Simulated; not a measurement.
Input

```
crystal:
  periodic: [false, false, false]
  atoms:
    - {symbol: La, position_ang: [0.009199, 0.004311, 1.028101]}
    - {symbol: C, position_ang: [2.289911, 0.028209, 0.025277]}
    - {symbol: H, position_ang: [2.491704, -0.900755, -0.542978]}
    - {symbol: H, position_ang: [3.102589, 0.128076, 0.772921]}
    - {symbol: H, position_ang: [2.406018, 0.870791, -0.684153]}
    - {symbol: C, position_ang: [-1.168178, 1.967943, 0.046658]}
    - {symbol: H, position_ang: [-1.666530, 2.612034, 0.799286]}
    - {symbol: H, position_ang: [-1.953829, 1.643691, -0.663809]}
    - {symbol: H, position_ang: [-0.471993, 2.617870, -0.519136]}
    - {symbol: C, position_ang: [-1.119615, -1.994987, 0.062154]}
    - {symbol: H, position_ang: [-2.039937, -1.713339, -0.486039]}
    - {symbol: H, position_ang: [-1.417784, -2.746692, 0.821381]}
    - {symbol: H, position_ang: [-0.461566, -2.517162, -0.659664]}
basis:
  gaussian: {orbitals: def2-TZVP, initial_orbitals: start.molden}
hamiltonian: {xc: pbe0, dispersion: d4}
scf: {omitted_lower_state_checks: [starts]}
output: {orbitals: {seedname: orbitals}}
```

Run with:

```sh
dft run in.yaml --threads 4 --pin off --events-out ev --progress --plain --max-ram 3916MiB
```

Geometry: PBE0-D4/def2-SVP; core potentials replace the inner electrons of La.

Method: RKS PBE0-D4/def2-TZVP.

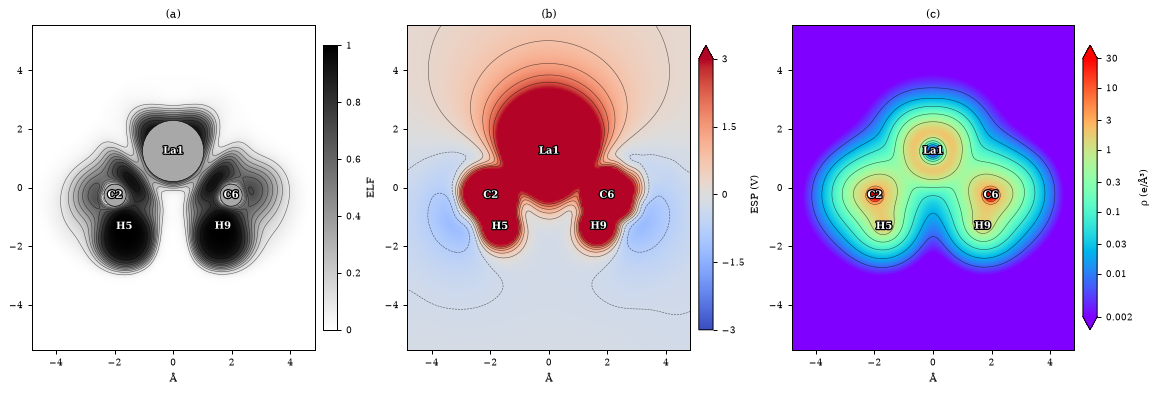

C$_{3}$H$_{9}$La. (a) electron localisation function; (b) molecular electrostatic potential; (c) electron density on the plane of atoms C2, La1 and C6. Grey discs cover the atomic cores in the ELF map.

Question: Describe what can be read from this map.

Answer: Atoms in the plane: La, C and H.
C–La (2.49 Å): the density is about 0.51 e/Å³ at the midpoint; the ELF peaks at about 0.95 in the valence shell of C, 0.7 Å from its nucleus, and drops to about 0.40 between the two atoms.
C–H (1.11 Å): the density is about 1.8 e/Å³ at the midpoint; the ELF climbs to about 1 towards the hydrogen, as it does in any bond to H (a covalent bond by its length).
Outside the dense part of the molecule the potential is most negative (−1.2 V) near C2 and C6.

The PBE0-D4/def2-TZVP single point behind this (13 atoms in its input) took 2.2 s of wall time on 4 threads of Arm Neoverse V2. The host was shared, and the program was a development build.
